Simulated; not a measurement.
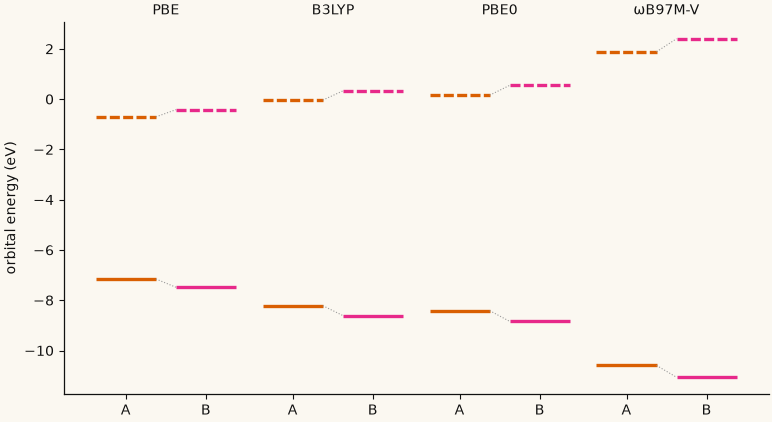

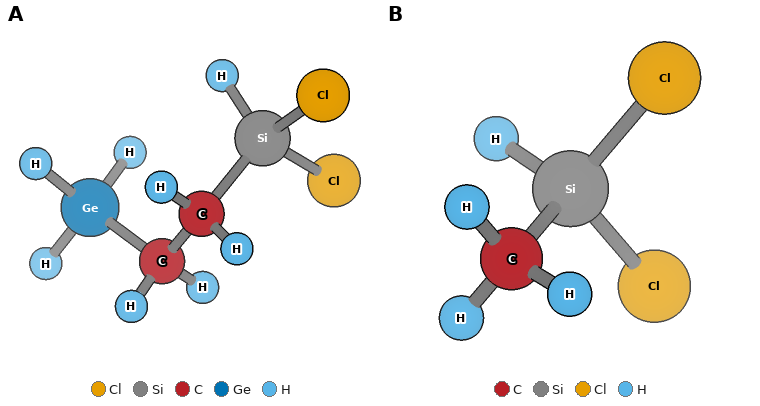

One change: A, C₂H₈Cl₂GeSi (SMILES Cl[SiH](Cl)C[CH2][GeH3]), becomes B, CH₄Cl₂Si (SMILES C[SiH](Cl)Cl). CH₅Ge (bound through C) on C is replaced by H. HOMO (solid) and LUMO (dashed) computed in def2-TZVPP at PBE0-D4/def2-TZVP geometries, both minima by their frequencies, gas phase. Empty levels above zero depend strongly on the basis.

What does the change do to HOMO and LUMO?

Answer. PBE: the HOMO falls by 0.33 eV, the LUMO rises by 0.29 eV, and the separation goes from 6.45 to 7.06 eV. B3LYP: the HOMO falls by 0.39 eV, the LUMO rises by 0.36 eV, and the separation goes from 8.18 to 8.93 eV. PBE0: the HOMO falls by 0.43 eV, the LUMO rises by 0.39 eV, and the separation goes from 8.57 to 9.39 eV. ωB97M-V: the HOMO falls by 0.47 eV, the LUMO rises by 0.52 eV, and the separation goes from 12.48 to 13.47 eV.

Do the functionals agree on the effect?

Answer. They agree on the direction for both levels; the HOMO shift lies between −0.47 and −0.33 eV and the LUMO shift between 0.29 and 0.52 eV, while the separations themselves differ by up to 6.4 eV between functionals.

Note: one conformer of each flexible molecule.
